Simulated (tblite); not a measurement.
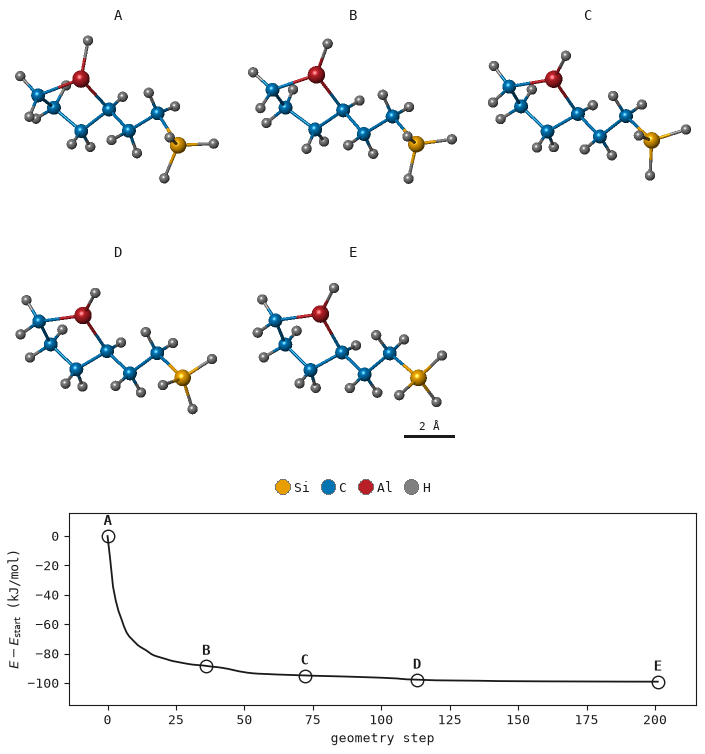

Frames of a relaxation of C6H15AlSi, marked on the history of the run. A ball-and-stick model, seen at a tilt.

Theory: tblite 0.8.0, GFN2-xTB geometry optimisation, gas phase. 

> Describe the path.

An H atom moves most after the best rigid fit: 1.65 Å. By element the largest moves are H 1.65 Å, C 0.52 Å, Si 0.29 Å, Al 0.25 Å. Some distances before and after: C–H 1.143 → 1.094 Å, Al–H 1.591 → 1.543 Å, C–C 1.494 → 1.532 Å, H–Si 1.496 → 1.466 Å. Among the angles between lasting bonds that change: C–Al–H 120.1° → 131.4°, H–C–H 115.5° → 105.4°, C–Al–H 122.4° → 131.8°. Among other motions, torsion angles change about C–Si by about 45°, C–C by about 20°. After 201 geometry steps the energy has fallen by 99.1 kJ/mol. Cost: 3.5 s on 1 thread of Arm Neoverse N1 (shared host). From step 0 to 36: an H atom moves most (0.55 Å), energy −88.3 kJ/mol. From step 36 to 72: an H atom moves most (0.67 Å), energy −6.55 kJ/mol. From step 72 to 113: H atoms move most (0.61 Å), energy −2.91 kJ/mol. From step 113 to 201: an H atom moves most (0.49 Å), energy −1.28 kJ/mol.

| step | E − E(0), kJ/mol |
| --- | --- |
| 0 | 0.00 |
| 1 | -16.44 |
| 2 | -34.42 |
| 3 | -43.93 |
| 4 | -51.02 |
| 5 | -56.09 |
| 6 | -61.47 |
| 7 | -65.79 |
| 8 | -68.47 |
| 9 | -70.38 |
| 10 | -72.36 |
| 20 | -82.92 |
| 30 | -87.18 |
| 40 | -89.16 |
| 50 | -92.65 |
| 60 | -94.05 |
| 70 | -94.78 |
| 80 | -95.26 |
| 90 | -95.80 |
| 100 | -96.39 |
| 111 | -97.67 |
| 121 | -98.19 |
| 131 | -98.35 |
| 141 | -98.64 |
| 151 | -98.78 |
| 161 | -98.88 |
| 171 | -98.95 |
| 181 | -99.00 |
| 191 | -99.05 |
| 201 | -99.08 |
